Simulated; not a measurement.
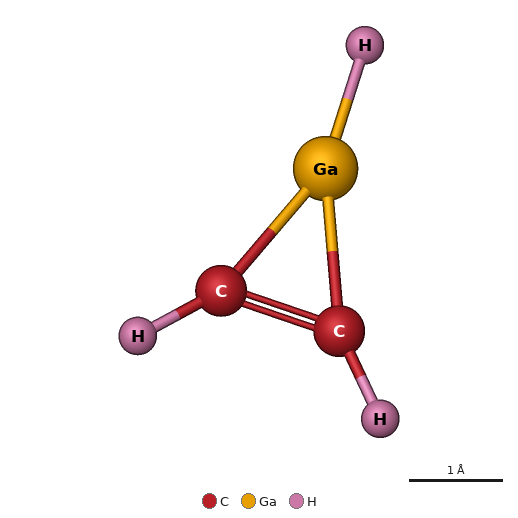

Starting geometry of the run.

Input file:

```yaml
crystal:
  periodic: [false, false, false]
  atoms:
    - {symbol: C, position_ang: [-0.629331, -0.543691, -0.312250]}
    - {symbol: C, position_ang: [0.563402, -0.026596, -0.694694]}
    - {symbol: Ga, position_ang: [0.091077, 0.566605, 1.034983]}
    - {symbol: H, position_ang: [-1.315936, -1.213470, -0.828098]}
    - {symbol: H, position_ang: [1.134308, -0.151175, -1.613757]}
    - {symbol: H, position_ang: [0.198481, 1.304326, 2.367516]}
basis:
  gaussian: {orbitals: def2-SVP}
hamiltonian: {xc: {name: revPBE}, dispersion: d3bjatm}
md: {timestep: 1 fs, n_steps: 50, ensemble: nve, temperature: 500, initial_velocities: maxwell_boltzmann, seed: 80}
```

It was started with:

```sh
dft run in.yaml --threads 2 --pin off --events-out ev --progress --plain --max-ram 4352MiB
```

Output (its end):

```
mean field -54485.44654964 eV, -2002.3032291373 hartree, gradient 2.1e-5 eV, S^2 0.000000; 1 other end points of the search recorded, 0 dependent functions left out
the calculation of the forces begins
reference -54485.44659054 eV, -2002.3032306401 hartree; 23, 23 occupied and 52, 52 virtual orbitals, 845 factors
md step    50: t =    50.00 fs  T =   510.4 K  F+E_penalty+E_count = -54485.67154605 eV  E_kin = 0.263891 eV  conserved = -54485.40765540 eV  (29 SCF iters, 3 dispersion substeps)
Total energy: -54485.67158695 eV, -2002.3114991057 hartree
Atom 0 at    -0.656785    -0.576836    -0.342098 Å, force    -0.075982     0.341508     0.108424 eV/Å
Atom 1 at     0.554802    -0.035427    -0.693934 Å, force     0.266639    -0.145183    -0.158238 eV/Å
Atom 2 at     0.097086     0.576208     1.040355 Å, force    -0.201922    -0.509847    -0.414911 eV/Å
Atom 3 at    -1.329761    -1.231184    -0.939408 Å, force     0.053131    -0.020579     0.178805 eV/Å
Atom 4 at     1.188820    -0.171052    -1.591497 Å, force    -0.012742     0.088584    -0.080239 eV/Å
Atom 5 at     0.171742     1.177843     2.431617 Å, force    -0.029123     0.245517     0.366160 eV/Å
Dipole moment:     0.036356     0.088537     0.086973 e Å
```

The run converged.

Run time: the run behind this (6 atoms in its input) took 45 s of wall time on 2 threads of Arm Neoverse V1. The host was shared, and the program was a development build.
